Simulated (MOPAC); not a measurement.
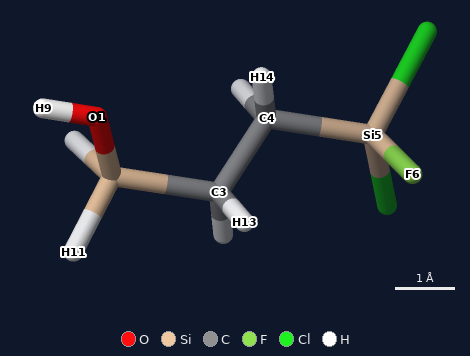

Fig. 1: The structure as given in the input (stick view, seen at a tilt; atoms are numbered from 1 in the order of the input).

C₂H₇Cl₂FOSi₂: property calculation (part 1 of 2)

C₂H₇Cl₂FOSi₂, SMILES O[SiH2]CC[Si](F)(Cl)Cl, computed with PM6-DH2X, closed shell, dispersion DH2X, COSMO solvent methanol (MOPAC 23.2.5).

Output:
```
MOPAC v23.2.5
PM6-DH2X CALCULATION RESULTS

 *  PM6-DH2X   - CORRECT DISPERSION, HALOGEN AND HYDROGEN BOND TERMS USING PM6-DH2X
 *  EPS=32.6   - USE COSMO IMPLICIT SOLVATION MODEL
 *  1SCF       - DO 1 SCF AND THEN STOP
 *  THREADS=1  - MULTI-THREADING NOT USED
 *  AUX        - OUTPUT AUXILIARY INFORMATION
 *  SUPER      - PRINT SUPERDELOCALIZABILITIES
 *  PI         - BONDS MATRIX, SPLIT INTO SIGMA-PI-DELL COMPONENTS, TO BE PRINTED
SUPER EPS=32.6 PI 1SCF PM6-DH2X AUX(PRECISION=6) THREADS=1

   ATOM   CHEMICAL          X               Y               Z
  NUMBER   SYMBOL      (ANGSTROMS)     (ANGSTROMS)     (ANGSTROMS)

     1       O          3.12082000  *  -0.33642000  *   1.58977000  *
     2      Si          2.61751000  *   0.03825000  *   0.05470000  *
     3       C          3.29928000  *  -1.13835000  *  -1.22898000  *
     4       C          4.83365000  *  -1.20607000  *  -1.31980000  *
     5      Si          5.50934000  *  -2.38233000  *  -2.59449000  *
     6       F          5.00609000  *  -3.86347000  *  -2.27705000  *
     7      Cl          4.90564000  *  -1.82682000  *  -4.46774000  *
     8      Cl          7.55193000  *  -2.32231000  *  -2.62112000  *
     9       H          2.76228000  *   0.22163000  *   2.29821000  *
    10       H          3.06494000  *   1.41719000  *  -0.24086000  *
    11       H          1.13899000  *   0.01004000  *   0.03582000  *
    12       H          2.88440000  *  -0.84418000  *  -2.20233000  *
    13       H          2.90024000  *  -2.13873000  *  -1.01493000  *
    14       H          5.24024000  *  -1.49698000  *  -0.34156000  *
    15       H          5.23004000  *  -0.20423000  *  -1.52669000  *

          CARTESIAN COORDINATES

    NO.       ATOM           X           Y           Z

     1         O          3.1208     -0.3364      1.5898
     2        Si          2.6175      0.0382      0.0547
     3         C          3.2993     -1.1383     -1.2290
     4         C          4.8337     -1.2061     -1.3198
     5        Si          5.5093     -2.3823     -2.5945
     6         F          5.0061     -3.8635     -2.2771
     7        Cl          4.9056     -1.8268     -4.4677
     8        Cl          7.5519     -2.3223     -2.6211
     9         H          2.7623      0.2216      2.2982
    10         H          3.0649      1.4172     -0.2409
    11         H          1.1390      0.0100      0.0358
    12         H          2.8844     -0.8442     -2.2023
    13         H          2.9002     -2.1387     -1.0149
    14         H          5.2402     -1.4970     -0.3416
    15         H          5.2300     -0.2042     -1.5267

           Empirical Formula: C2 H7 O Si2 F Cl2  =    15 atoms

      MOLECULAR POINT GROUP   :   C1

      RHF CALCULATION, NO. OF DOUBLY OCCUPIED LEVELS = 25

          *********************************************
          *                                           *
          *                 WARNING                   *
          *                                           *
          *********************************************

          Dispersion parameters missing for Silicon

          *********************************************
          *                                           *
          *              END OF WARNING               *
          *                                           *
          *********************************************

 -------------------------------------------------------------------------------
 SUPER EPS=32.6 PI 1SCF PM6-DH2X AUX(PRECISION=6) THREADS=1

     1SCF WAS SPECIFIED, SO BFGS WAS NOT USED
     SCF FIELD WAS ACHIEVED

                              PM6-DH2X CALCULATION

          FINAL HEAT OF FORMATION =       -265.60073 KCAL/MOL =   -1111.27345 KJ/MOL
          VAN DER WAALS AREA      =        195.35 SQUARE ANGSTROMS

          DIELECTRIC ENERGY       =         -0.33692 EV
          COSMO AREA              =        195.35 SQUARE ANGSTROMS
          COSMO VOLUME            =        201.62 CUBIC ANGSTROMS

          IONIZATION POTENTIAL    =          9.655658 EV
          HOMO LUMO ENERGIES (EV) =         -9.656 -0.410
          NO. OF FILLED LEVELS    =         25
          MOLECULAR WEIGHT        =        193.1521         POINT GROUP:  C1

          MOLECULAR DIMENSIONS (Angstroms)

            Atom       Atom       Distance
            H     9   Cl     7     7.38703
            H    11   Cl     8     5.40472
            H    10    F     6     4.06806

          SCF CALCULATIONS        =          2

          WALL-CLOCK TIME         =      0.039 SECONDS
          COMPUTATION TIME        =      0.040 SECONDS

   ATOM   CHEMICAL          X               Y               Z
  NUMBER   SYMBOL      (ANGSTROMS)     (ANGSTROMS)     (ANGSTROMS)

     1       O          3.12082000  *  -0.33642000  *   1.58977000  *
     2      Si          2.61751000  *   0.03825000  *   0.05470000  *
     3       C          3.29928000  *  -1.13835000  *  -1.22898000  *
     4       C          4.83365000  *  -1.20607000  *  -1.31980000  *
     5      Si          5.50934000  *  -2.38233000  *  -2.59449000  *
     6       F          5.00609000  *  -3.86347000  *  -2.27705000  *
     7      Cl          4.90564000  *  -1.82682000  *  -4.46774000  *
     8      Cl          7.55193000  *  -2.32231000  *  -2.62112000  *
     9       H          2.76228000  *   0.22163000  *   2.29821000  *
    10       H          3.06494000  *   1.41719000  *  -0.24086000  *
    11       H          1.13899000  *   0.01004000  *   0.03582000  *
    12       H          2.88440000  *  -0.84418000  *  -2.20233000  *
    13       H          2.90024000  *  -2.13873000  *  -1.01493000  *
    14       H          5.24024000  *  -1.49698000  *  -0.34156000  *
    15       H          5.23004000  *  -0.20423000  *  -1.52669000  *

                             CARTESIAN COORDINATES

   1    O        3.120820000    -0.336420000     1.589770000
   2   Si        2.617510000     0.038250000     0.054700000
   3    C        3.299280000    -1.138350000    -1.228980000
   4    C        4.833650000    -1.206070000    -1.319800000
   5   Si        5.509340000    -2.382330000    -2.594490000
   6    F        5.006090000    -3.863470000    -2.277050000
   7   Cl        4.905640000    -1.826820000    -4.467740000
   8   Cl        7.551930000    -2.322310000    -2.621120000
   9    H        2.762280000     0.221630000     2.298210000
  10    H        3.064940000     1.417190000    -0.240860000
  11    H        1.138990000     0.010040000     0.035820000
  12    H        2.884400000    -0.844180000    -2.202330000
  13    H        2.900240000    -2.138730000    -1.014930000
  14    H        5.240240000    -1.496980000    -0.341560000
  15    H        5.230040000    -0.204230000    -1.526690000

           Empirical Formula: C2 H7 O Si2 F Cl2  =    15 atoms

      MOLECULAR POINT GROUP   :   C1

                  EIGENVALUES
 -40.74811 -29.58176 -27.28958 -26.39262 -26.17130 -21.54736 -18.64939 -17.87988
 -16.52339 -16.06310 -15.96288 -15.24581 -14.92227 -13.65394 -13.53965 -13.17969
 -12.98005 -12.52705 -12.29033 -11.88440 -11.81949 -11.58488 -11.36679 -10.77268
  -9.65566  -0.40961   0.30104   0.34879   0.41619   0.70419   0.80840   1.05983
   1.27368   1.47293   1.71476   1.78298   2.14877   2.82673   3.14721   3.86159
   4.44086   4.66754   4.75469   4.84076   5.74439   5.78710   6.20790   6.67410
   6.88082  88.13358  88.25012  88.26384  88.89145  88.89687  89.08244  89.12548
  89.31479  89.59256  89.60872

           SUPERDELOCALIZABILITIES

 Mulliken electronegativity:        5.032635
 Parr & Pople absolute hardness:    4.623023
 Schuurmann MO shift alpha:        -5.032635

 Ehomo:                            -9.655658
 Elumo:                            -0.409612

  a   n        Dn(r)        De(r)   q(r) - Z(r)

  O   1    -0.154366    -0.618207    -6.630327
 Si   2    -2.037268    -0.431413    -3.606076
  C   3    -0.989520    -0.127644    -0.870234
  C   4    -0.574796    -0.367275    -3.365344
 Si   5    -1.436554    -0.895108    -7.881170
  F   6    -0.814831    -0.329358    -2.961599
 Cl   7    -1.732100    -0.565848    -6.960337
 Cl   8    -0.713128    -1.239920   -13.427458

 Total:    -8.452565    -4.574772

  a   n        piS(r)

  O   1    -0.106454
 Si   2    -0.301752
  C   3    -0.199115
  C   4    -0.202520
 Si   5    -0.302911
  F   6    -0.063561
 Cl   7    -0.100846
 Cl   8    -0.093853

 Total:    -1.371013

  a   n       homo-1         homo         lumo       lumo+1

  O   1    10.245815     0.247564     0.013173     1.481289
 Si   2    37.514658    15.319890     0.513654    43.059132
  C   3    16.028629     4.835369     0.391781    14.627013
  C   4     3.138440    17.861563     0.228522     3.417482
 Si   5     1.050419    44.699694    61.583281    30.141398
  F   6     0.284524    16.172252    51.404772    16.707281
 Cl   7     0.137454     7.524041    11.249971    31.635008
 Cl   8     0.077687     3.949354    10.453927     4.000786

              NET ATOMIC CHARGES AND DIPOLE CONTRIBUTIONS

  ATOM NO.   TYPE          CHARGE      No. of ELECS.   s-Pop       p-Pop       d-Pop
    1          O          -0.630328        6.6303     1.67710     4.95323
    2         Si           0.393925        3.6061     1.13309     1.53697     0.93602
    3          C          -0.516925        4.5169     1.08025     3.43668
    4          C          -0.420894        4.4209     1.07687     3.34402
    5         Si           0.701933        3.2981     1.02497     1.21794     1.05516
    6          F          -0.322285        7.3223     1.93247     5.38982
    7         Cl          -0.177022        7.1770     1.99236     5.18233     0.00234
    8         Cl          -0.171217        7.1712     1.99244     5.17649     0.00228
    9          H           0.394132        0.6059     0.60587
   10          H           0.006254        0.9937     0.99375
   11          H           0.007599        0.9924     0.99240
   12          H           0.191387        0.8086     0.80861
   13          H           0.174051        0.8259     0.82595
   14          H           0.178853        0.8211     0.82115
   15          H           0.190535        0.8095     0.80946
 DIPOLE           X         Y         Z       TOTAL
 POINT-CHG.    -2.289     4.193     1.523     5.014
 HYBRID         0.518    -1.473     0.425     1.618
 SUM           -1.771     2.720     1.948     3.785

          ATOMIC ORBITAL ELECTRON POPULATIONS

     Atom    s        px        py        pz      x^2-y^2     xz        z^2       yz        xy
    1  O   1.67710   1.76526   1.69724   1.49072
    2 Si   1.13309   0.62056   0.58480   0.33160   0.29503   0.13133   0.25699   0.18689   0.06579
    3  C   1.08025   1.00326   1.21605   1.21737
    4  C   1.07687   1.00925   1.16461   1.17016
    5 Si   1.02497   0.41652   0.34995   0.45147   0.23921   0.17446   0.20663   0.24128   0.19358
    6  F   1.93247   1.85146   1.66978   1.86857
    7 Cl   1.99236   1.84062   1.83734   1.50437   0.00019   0.00059   0.00091   0.00054   0.00010
    8 Cl   1.99244   1.42018   1.87835   1.87797   0.00091   0.00051   0.00035   0.00006   0.00045
    9  H   0.60587
   10  H   0.99375
   11  H   0.99240
   12  H   0.80861
   13  H   0.82595
   14  H   0.82115
   15  H   0.80946

          SIGMA-PI BOND-ORDER MATRIX

                 S-SIGMA    P-SIGMA      P-PI     S-SIGMA    P-SIGMA      P-PI
                  O  1       O  1       O  1      Si  2      Si  2      Si  2
------------------------------------------------------------------------------
 S-SIGMA  O  1   0.426077
 P-SIGMA  O  1   0.000000   0.886541
   P-PI   O  1   0.000000   0.000000   0.137787
 S-SIGMA Si  2   0.028052   0.094469   0.000406   0.951234
 P-SIGMA Si  2   0.212997   0.136245   0.000034   0.000000   1.719788
   P-PI  Si  2   0.003969   0.000615   0.133887   0.000000   0.000000   0.227349
 D-SIGMA Si  2   0.000000   0.000000   0.000000   0.000000   0.000000   0.000000
   D-PI  Si  2   0.000000   0.000000   0.000000   0.000000   0.000000   0.000000
  D-DELL Si  2   0.000000   0.000000   0.000000   0.000000   0.000000   0.000000
 S-SIGMA  C  3   0.000082   0.001329   0.000017   0.053602   0.186299   0.001092
 P-SIGMA  C  3   0.002945   0.002582   0.000725   0.181847   0.249674   0.009113
   P-PI   C  3   0.000164   0.000382   0.000801   0.001968   0.000752   0.046566
 S-SIGMA  C  4   0.000054   0.000123   0.000172   0.000000   0.002720   0.000628
 P-SIGMA  C  4   0.000051   0.000062   0.000159   0.000001   0.002440   0.002595
   P-PI   C  4   0.000037   0.000007   0.000150   0.000046   0.000169   0.000202
 S-SIGMA Si  5   0.000001   0.000001   0.000060   0.001002   0.001412   0.000294
 P-SIGMA Si  5   0.000000   0.000000   0.000004   0.000340   0.000172   0.000128
   P-PI  Si  5   0.000007   0.000007   0.000019   0.000181   0.000410   0.000073
 D-SIGMA Si  5   0.000000   0.000000   0.000000   0.000000   0.000000   0.000000
   D-PI  Si  5   0.000000   0.000000   0.000000   0.000000   0.000000   0.000000
  D-DELL Si  5   0.000000   0.000000   0.000000   0.000000   0.000000   0.000000
 S-SIGMA  F  6   0.000000   0.000000   0.000000   0.000000   0.000000   0.000000
 P-SIGMA  F  6   0.000000   0.000000   0.000000   0.000003   0.000000   0.000003
   P-PI   F  6   0.000001   0.000000   0.000008   0.000045   0.000065   0.000013
 S-SIGMA Cl  7   0.000000   0.000000   0.000000   0.000000   0.000001   0.000000
 P-SIGMA Cl  7   0.000003   0.000001   0.000003   0.000003   0.000008   0.000027
   P-PI  Cl  7   0.000001   0.000001   0.000009   0.000060   0.000058   0.000031
 D-SIGMA Cl  7   0.000000   0.000000   0.000000   0.000000   0.000000   0.000000
   D-PI  Cl  7   0.000000   0.000000   0.000000   0.000000   0.000000   0.000000
  D-DELL Cl  7   0.000000   0.000000   0.000000   0.000000   0.000000   0.000000
 S-SIGMA Cl  8   0.000000   0.000000   0.000000   0.000001   0.000002   0.000001
 P-SIGMA Cl  8   0.000001   0.000000   0.000015   0.000113   0.000076   0.000105
   P-PI  Cl  8   0.000001   0.000002   0.000009   0.000011   0.000001   0.000003
 D-SIGMA Cl  8   0.000000   0.000000   0.000000   0.000000   0.000000   0.000000
   D-PI  Cl  8   0.000000   0.000000   0.000000   0.000000   0.000000   0.000000
  D-DELL Cl  8   0.000000   0.000000   0.000000   0.000000   0.000000   0.000000
 S-SIGMA  H  9   0.174784   0.633184   0.000581   0.001478   0.004703   0.006804
 S-SIGMA  H 10   0.000813   0.008495   0.000179   0.292983   0.446644   0.005357
 S-SIGMA  H 11   0.000738   0.008881   0.000137   0.294089   0.447110   0.005619
 S-SIGMA  H 12   0.001342   0.000108   0.000037   0.000032   0.017616   0.006708
 S-SIGMA  H 13   0.000035   0.000038   0.000319   0.000496   0.008451   0.003371
 S-SIGMA  H 14   0.000000   0.000000   0.000008   0.000001   0.000809   0.000070
```
